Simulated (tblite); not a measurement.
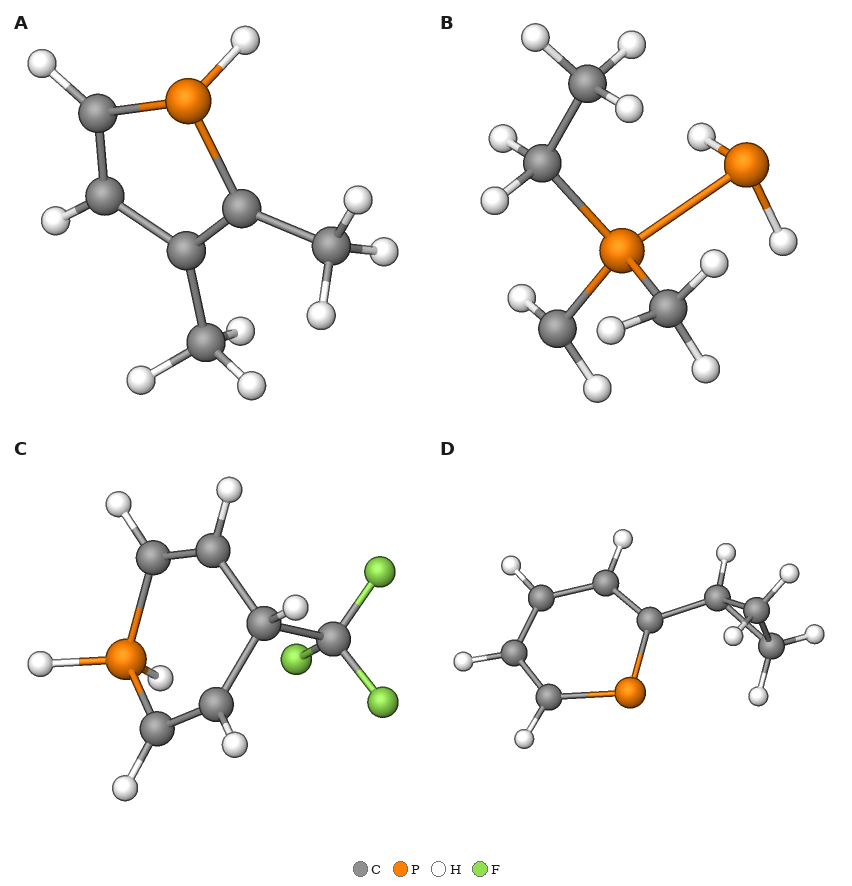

Simulated data, not a measurement (program: tblite).

```xyz
16
charge 0, multiplicity 1
C    -1.4061   -1.1902    0.5336
C    -0.1133   -0.5762    0.1043
C     1.1240   -1.3191    0.1647
C     2.2161   -0.6268   -0.2041
P     1.7662    1.0027   -0.8304
C     0.0473    0.6999   -0.3202
C    -1.0269    1.7277   -0.4712
H    -1.5078   -1.1282    1.6179
H    -2.2522   -0.6765    0.0834
H    -1.4382   -2.2410    0.2517
H     1.1418   -2.3433    0.5058
H     3.2209   -1.0113   -0.2356
H     2.1345    1.7200    0.3114
H    -1.4655    1.9656    0.4986
H    -1.8258    1.3646   -1.1191
H    -0.6225    2.6410   -0.9023
```

Which panel shows the molecule in this file?

Answer. A. The file holds C6H9P, `Cc1cc[pH]c1C`.

Run times: 4 timed runs behind this (inputs of 16 to 18 atoms) needed 0.56 to 0.91 s of wall time each, on one thread of Intel Xeon 6975P-C or Intel Xeon Platinum 8488C. The hosts were shared, so the times are rough.
